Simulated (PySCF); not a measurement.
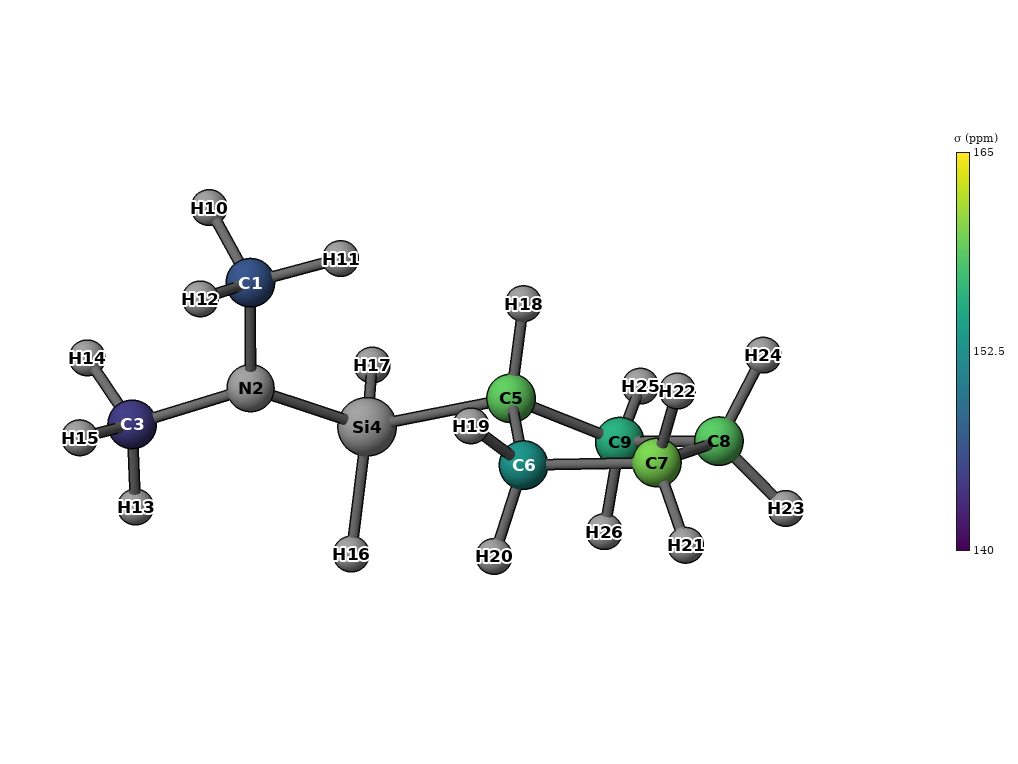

Atoms are coloured by their isotropic NMR shieldings (C only, the others grey). The computed structure is the end point of a GFN2-xTB optimisation. No frequency run is at hand to confirm it as a minimum. Level of theory: GIAO PBE0/pcSseg-1 NMR shielding, non-relativistic, gas phase (PySCF 2.14.0).

List the isotropic NMR shieldings of the C atoms.

```tsv
atom	σ (ppm)
C1	146.7
C3	144.6
C5	158.9
C6	153.1
C7	160.0
C8	158.6
C9	155.9
```

The geometry is semi-empirical. Around Si such bond lengths and angles can be off by a tenth of an ångström or more and by several degrees, and values that hang on the shape move with them.

The PBE0/pcSseg-1 NMR shielding run behind this (26 atoms in its input) took 1.9 min on one thread of Arm Neoverse N1, with a peak memory of 1.2 GiB. The host was shared with other jobs, which can slow a run.
